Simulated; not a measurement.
# Relaxation around P on the In site in InP

P on the In site in InP, a crystal with space group F4̄3m: neutral, in a supercell of 54 atoms. The atoms were relaxed with PBE.

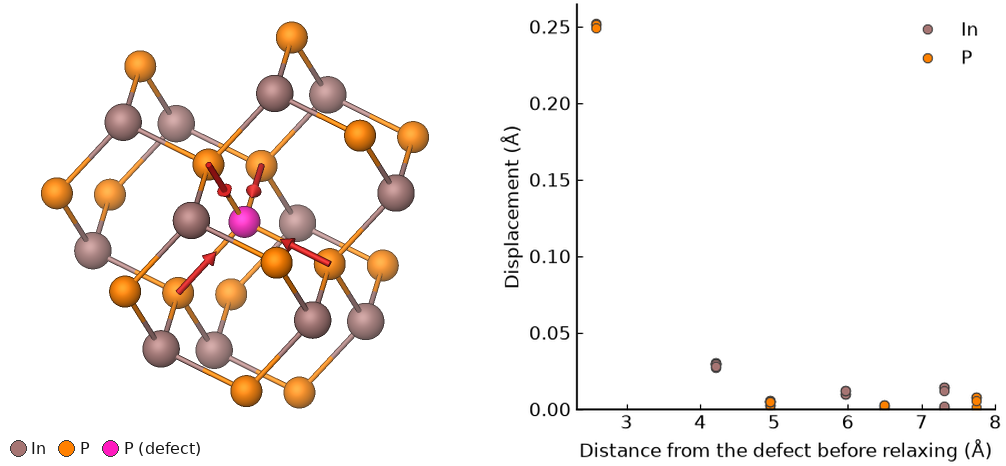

Left: the surroundings of the defect before relaxing, with arrows 6 times as long as the displacements. Right: how far each other atom moves.

The nearest neighbours of the P atom are four P. Their distance from it shrinks from 2.58 to 2.33 Å on average. The largest displacement of another atom is 0.25 Å; beyond 6.3 Å, half the shortest distance between a defect and its periodic image, no atom moves by more than 0.02 Å.

The run (relaxation of atoms, PBE, In13P14, 54 atoms, k-mesh 1×1×1, cutoff 420 eV) took 53 s on 4 threads of Arm Neoverse V1, shared host.
